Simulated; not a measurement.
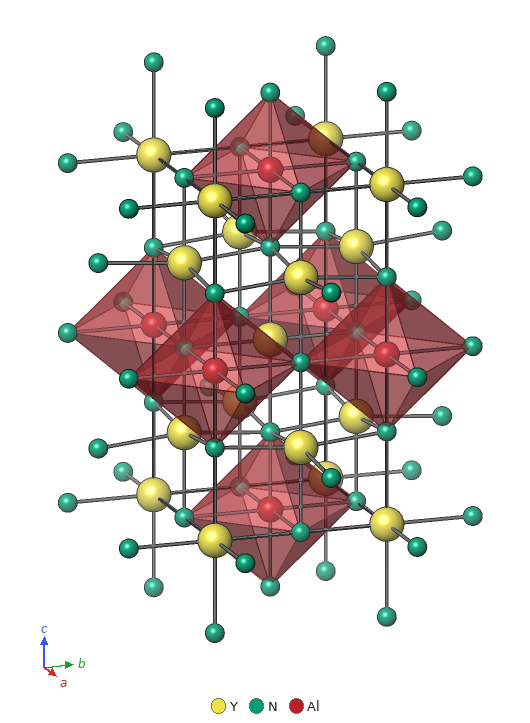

The image is a polyhedral drawing of a crystal, viewed slightly off an axis. The wireframe shows the conventional unit cell. A few atoms beyond the faces are included.

Y3AlN4, space group I4/mmm (No. 139), a = 4.800 Å, b = 4.800 Å, c = 9.270 Å, α = 90.00°, β = 90.00°, γ = 90.00°. The structure was taken from a structure type filled with these elements by a generator (whether the compound takes this form wasn't checked). Earlier steps of the study, as a rule a relaxation of our own, may have changed the cell and positions, so they can lie some per cent off the listed ones. It was run through an electronic-structure code as a DFT input.

This one geometry was computed with an electronic-structure code (DFT, plane waves, PAW) at five levels of theory: PBE, PBE0, HSE06, r2SCAN and PBE with spin-orbit coupling. It was relaxed beforehand with r2SCAN.

Which level gives the highest pressure at this volume, and what does that say about its equilibrium volume?

Highest: PBE (1.8 GPa) and PBE with spin-orbit coupling (1.8 GPa), which points to the largest equilibrium volume. Lowest, with the smallest volume: PBE0 (-1.6 GPa) and HSE06 (-1.6 GPa). Levels within 0.5 GPa of each other can't be told apart.

How does the band gap change with the level of theory?

PBE with spin-orbit coupling: a gap of 0.43 eV, direct; PBE: a gap of 0.44 eV, direct; r2SCAN: a gap of 0.84 eV, direct; HSE06: a gap of 1.47 eV, direct; PBE0: a gap of 2.15 eV, direct.

Collect the results in a table.

| level | cutoff (eV) | k-mesh of the run's cell | gap (eV) | pressure (GPa) |
| --- | --- | --- | --- | --- |
| PBE | 420 | 8×8×8 | 0.44 | 1.8 |
| PBE0 | 420 | 4×4×4 | 2.15 | -1.6 |
| HSE06 | 420 | 4×4×4 | 1.47 | -1.6 |
| r2SCAN | 500 | 8×8×8 | 0.84 | 0.0 |
| PBE with spin-orbit coupling | 420 | 8×8×8 | 0.43 | 1.8 |

Gaps are taken on the k-mesh, the band path or extra points of each run.

Time and hardware: 5 timed runs behind this (inputs of 8 atoms) needed 6.8 to 52 s of wall time each (median 10 s), on 2 threads of AMD EPYC 7R13 (Zen 3), plus one NVIDIA H100 GPU for 3 of the runs. For example: PBE band structure, 8.2 s on 2 threads; r2SCAN single point, 10 s on 2 threads; HSE06 single point, 41 s on one NVIDIA H100 GPU, with 2 threads; PBE0 single point, 52 s on one NVIDIA H100 GPU, with 2 threads. This isn't a like-for-like benchmark. The hosts were shared with other jobs. The program was a development build.
